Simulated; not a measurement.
# NO (quartet): inputs that go wrong at distance N1–O2 = 1.541 Å

2 inputs are run for NO (quartet) as typed; the log has to tell whether the result can be used and what must change.

Program: an electronic-structure code, Gaussian basis. Level of theory: the settings change from run to run. These are calculated values, not measurements.

17 further runs of the same task are left out: 12 that didn't finish, 5 set aside as unsound or not needed.

## Step 1: What is computed

The geometry derives from a PBE0/def2-TZVP stationary point (not a proven minimum). One bond is set to the value named and the two fragments are kept rigid.

2 atoms, charge 0, spin multiplicity 4.

Atoms are counted from 1 here; the program's logs count them from 0.

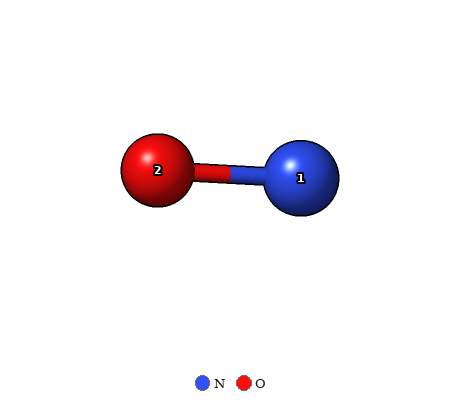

The structure; nitrogen blue, oxygen red; atoms are numbered from 1 in the order of the file.

## Step 2: Attempt 1

Contents of in.yaml:

```yaml
crystal:
  periodic: [false, false, false]
  atoms:
    - {symbol: N, position_ang: [0.000000, 0.000000, 0.000000]}
    - {symbol: O, position_ang: [0.000000, 0.000000, 1.541000]}
basis:
  gaussian: {orbitals: 6-31G, fitting: {mean_field: def2-universal-jkfit}}
magnetization: {spin_polarized: false, initial_magnetization: 3}
correlation: {method: fic_mrcisd_q, electrons: outside_noble_gas}
```

Launch:

```bash
$ dft run in.yaml --threads 1 --pin off --events-out ev --progress --plain --max-ram 2393MiB
```

Standard output:

```text
Error: this correlation method needs an active space: name one as the reference
```

Run time: 0.03 s. Hardware: 1 thread of Arm Neoverse V2, shared host.

Diagnosis: The run was refused. This method needs an active space and has none. Cure: add an active_space block.

## Step 3: Attempt 2

Contents of in.yaml:

```yaml
crystal:
  periodic: [false, false, false]
  atoms:
    - {symbol: N, position_ang: [0.000000, 0.000000, 0.000000]}
    - {symbol: O, position_ang: [0.000000, 0.000000, 1.541000]}
basis:
  gaussian: {orbitals: 6-31G}
magnetization: {spin_polarized: false, initial_magnetization: 3}
correlation: {method: afqmc, electrons: outside_noble_gas}
```

Launched as before.

Standard output:

```text
Error: YAML parse error: error: line 9 column 23: unknown variant `afqmc`, expected one of mp2, rpa, ccsd, ccsd_t, bccd, bccd_t, ccsdt, ccsdt_q, ccsdt_q_b, ccsdtq, fci, sc_nevpt2, fic_nevpt4_sd, fic_mrcisd_q, fic_mrcisd_q_relaxed
 --> <input>:9:23
  |
7 |   gaussian: {orbitals: 6-31G}
8 | magnetization: {spin_polarized: false, initial_magnetization: 3}
9 | correlation: {method: afqmc, electrons: outside_noble_gas}
  |                       ^ unknown variant `afqmc`, expected one of mp2, rpa, ccsd, ccsd_t, bccd, bccd_t, ccsdt, ccsdt_q, ccsdt_q_b, ccsdtq, fci, sc_nevpt2, fic_nevpt4_sd, fic_mrcisd_q, fic_mrcisd_q_relaxed
```

It took 0.03 s on 1 thread of Arm Neoverse V2, shared host.

Diagnosis: The run was refused. The method's name isn't one that the program knows. Cure: name one from the list in the message.

## Step 4: Summary

```csv
attempt,level,ended,cause,time
1,'fic_mrcisd_q'/6-31G,refused,this method needs an active space and has none,0.03 s
2,'afqmc'/6-31G,refused,the method's name isn't one that the program knows,0.03 s
```

2 refused.
